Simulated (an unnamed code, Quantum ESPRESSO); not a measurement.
# 1T-SnSe2, 1 layer against a metal electrode: the electrode's level over the Fermi level at a withheld member of a series

Method. Quantum ESPRESSO 7.5, PBE, GBRV ultrasoft. The slab is relaxed neutral under PBE-D3(BJ), then held. ESM with bc3: vacuum below and a metal electrode about 6 Å above the top atoms. Fermi-Dirac smearing of 0.004 Ry and a dense mesh. Charges are set per cell from the starting area. The series steps the charge of the slab (positive: electrons removed).

| charge of the slab | electrode's level over the Fermi level (eV) |
| --- | --- |
| 1 ×10¹³ e/cm² | 6.617 |
| 2 ×10¹³ e/cm² | 7.488 |
| 3 ×10¹³ e/cm² | 8.346 |
| 6 ×10¹³ e/cm² | 10.910 |
| 7 ×10¹³ e/cm² | 11.766 |
| 8 ×10¹³ e/cm² | 12.623 |

**Question.** What is the electrode's level over the Fermi level at 4.5 ×10¹³ e/cm²?

**Worked estimate.** The rows at 3 ×10¹³ e/cm² and 6 ×10¹³ e/cm² give a slope of (10.910 − (8.346))/(6 − (3)) = 0.8547, so a straight line gives 9.628 eV. A parabola through these and the row at 2 ×10¹³ e/cm² gives 9.630 eV.

What the calculation gave: 9.628 eV. The line misses by 0.000 and the parabola by +0.002 eV. Both misses are under 5 % of the step from the nearer row.

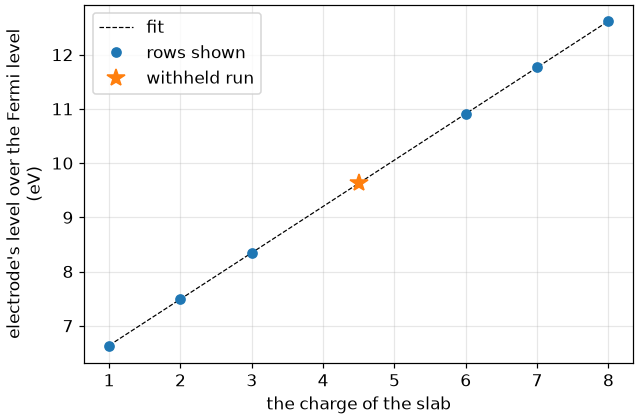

The rows shown, the fit and the withheld run.

**Limits.** Vacuum fills the gap; ions don't answer the charge; added electrons can spill towards the electrode at the most negative charges. Charges count on the starting cell, which the relaxation changed by some per cent. Members without a usable value, or on the other side of zero field or charge, are not listed.

Measured cost of this study's runs, whether or not they are used above (Quantum ESPRESSO's pw.x, SCF, PBE, SnSe2, 3 atoms, k-mesh 24×24×1, cutoff 40 Ry): 10 runs, 86 s to 2.6 min each, on 4 MPI ranks of Arm Neoverse V1, shared host.
